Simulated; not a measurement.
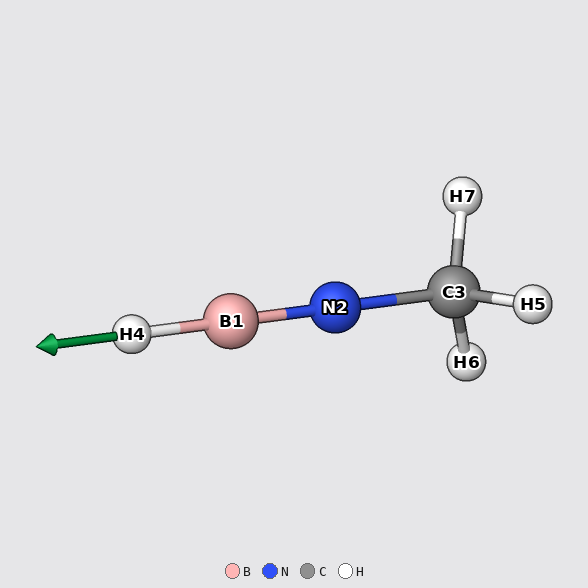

The arrows show one normal mode. Harmonic vibrations computed with RKS PBE0-D4/def2-TZVP at a stationary point of the same level.

Q: Describe the motion.

A: Mostly B–H stretching.

Q: At what wavenumber does it lie?

A: 2888 cm⁻¹; it is mode 12 of 15 counted from the lowest.

Timing: a run of the PBE0-D4/def2-TZVP vibrational analysis behind this (7 atoms in its input) needed 23 s of wall time on 4 threads of Arm Neoverse V1. The host was shared with other jobs. The program was a development build.
